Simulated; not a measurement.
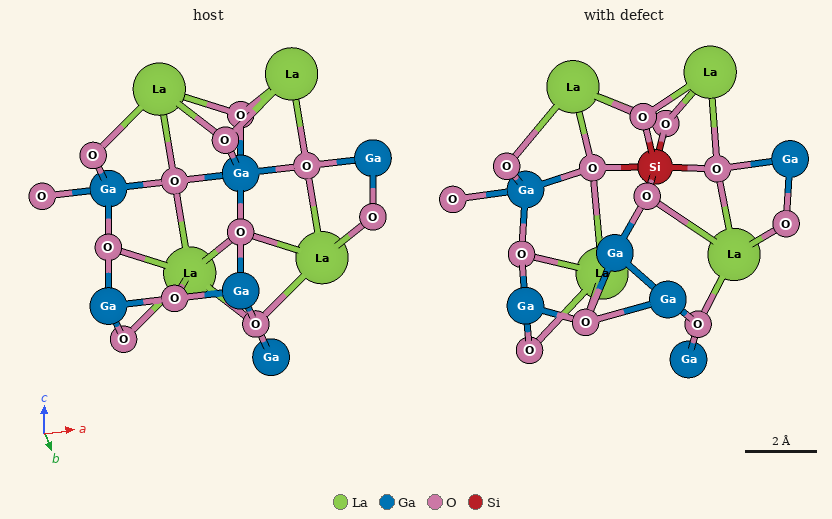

Left: perfect LaGaO3. Right: the same region with a pair of point defects, after relaxing the atoms in a supercell of 40 sites. Style: ball-and-stick. Shown: the atoms within 5.2 Å of one point, in a slice 3.4 Å thick across the line of sight, from a free direction.

These are results of DFT, PBEsol, PAW, plane waves, not measurements. Settings: plane-wave cutoff 420 eV; k-point mesh 1 × 1 × 1; mesh shifted by (0.25, 0.25, 0.25); collinear spin. Fermi-Dirac smearing of 0.01 eV. A uniform background neutralises the charged cell. The axes drawn are those of the host's conventional cell.

> Which defect is it?

A gallium atom is replaced by silicon and an extra gallium atom is put between the host's atoms (an interstitial), the two sites 2.7 Å apart.

The charge state of the cell is −1.

> How does the lattice respond?

In the host the Ga atom has 6 O at 1.93 Å; the Si atom ends with 6 O at 1.72 to 1.86 Å. The Ga atom starts at a place that has, in the undisturbed host, about 4 O at 1.93 Å, 2 La at 1.93 Å around it and ends with 2 O at 1.93 to 2.23 Å, 1 Ga at 2.18 Å. Of the host's atoms, an oxygen atom moves furthest from its site, by 1.21 Å. The Si atom itself moves about 0.20 Å from where it was put, the exact value depending on how a shift of the host is counted. The Ga atom itself moves about 0.87 Å from where it was put, the exact value depending on how a shift of the host is counted. The cell's net moment is 1.00 μB.

Limits of the set-up: the periodic images lie only 7.7 Å apart, so the values are limited by the cell's size; the cell is charged, on a uniform background, and energies carry no finite-size correction.

The PBEsol relaxation behind this (41 atoms in its input) took 3.8 min of wall time on 7 threads of Arm Neoverse V2. The command was `dft run in.yaml --threads 7 --pin off --max-ram 13300MiB --runs-dir r --events-out ev --progress --plain`. The machine was shared with other jobs. The program was a development build.
